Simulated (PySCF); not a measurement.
**BF$_{3}$···C$_{2}$H$_{3}$N: density, localisation and related maps**

```xyz
10

B     0.0533    0.0048   -2.2344
N     0.0337   -0.0034   -0.4753
C     0.0105   -0.0105    0.6727
C    -0.0262   -0.0198    2.1181
H    -1.0695   -0.0767    2.4595
H     0.4321    0.9003    2.5070
H     0.5270   -0.8904    2.4977
F     1.3766    0.0134   -2.5036
F    -0.6122    1.1463   -2.5136
F    -0.6008   -1.1408   -2.5238
```

Geometry: PBE0-D3(BJ)/def2-SVP.

The calculation used PBE0/pcSseg-1, SCF density, gas phase, non-relativistic (PySCF 2.14.0).

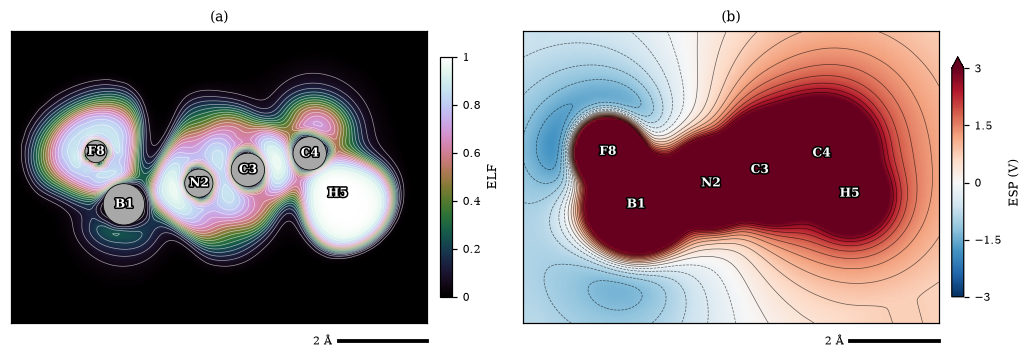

Figure 1. (a) electron localisation function; (b) electrostatic potential on the plane of atoms C3, C4 and H5. Grey discs cover the atomic cores in the ELF map.

Q: What does the map show?

A: The section cuts through B, N, C, H and F sites.
B1···N2 (1.76 Å): the ELF peaks at about 0.95 between the atoms.
C–N (1.15 Å): the ELF peaks at about 0.85 between the atoms; a multiple bond.
B–F (1.35 Å): the ELF peaks at about 0.85 between the atoms; a shared but strongly polarised pair.
C–C (1.45 Å): the ELF peaks at about 0.95 between the atoms: a covalent bond.
C–H (1.10 Å): the ELF climbs to about 1 towards the hydrogen, as it does in any bond to H (an ordinary covalent bond to hydrogen).
The ELF also peaks beside F8, away from the bonds: lone-pair regions.
Outside the dense part of the complex the potential is most negative (−1.8 V) near F8.

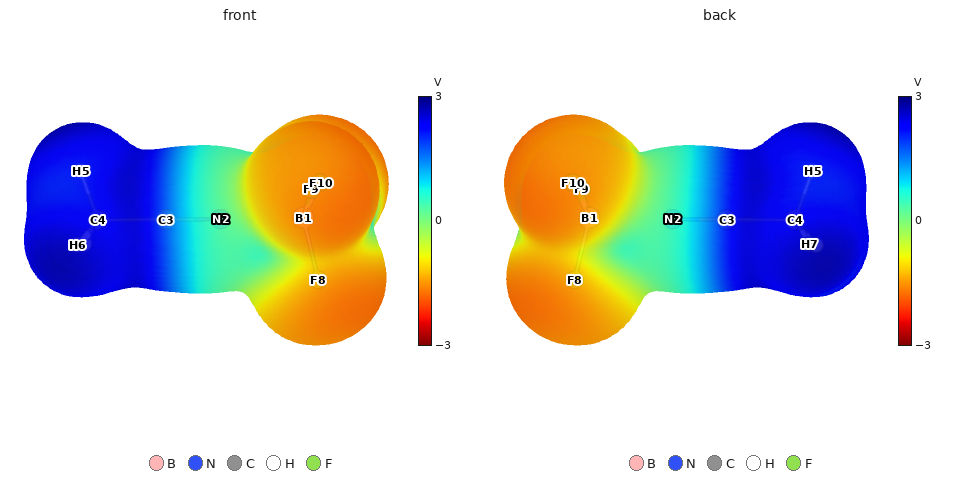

Figure 2. The molecular electrostatic potential painted on the density surface at 0.004 e/bohr³, seen from the front and from behind; red is negative and blue positive.

Q: Which sites attract a positive test charge, and which a negative one?

A: A positive charge is drawn to the negative regions and a negative charge to the positive ones. The most negative region (about −1.7 V) lies over F8, F9 and F10, the most positive (about +2.7 V) over H5, H6 and H7.

Q: How polar is the complex by this calculation?

A: Its dipole moment is 8.74 D.

The PBE0/pcSseg-1 NMR shielding run behind this (10 atoms in its input) took 15 s of wall time on one thread of Arm Neoverse V1, with a peak memory of 0.66 GiB. The host was shared with other jobs, which can slow a run.
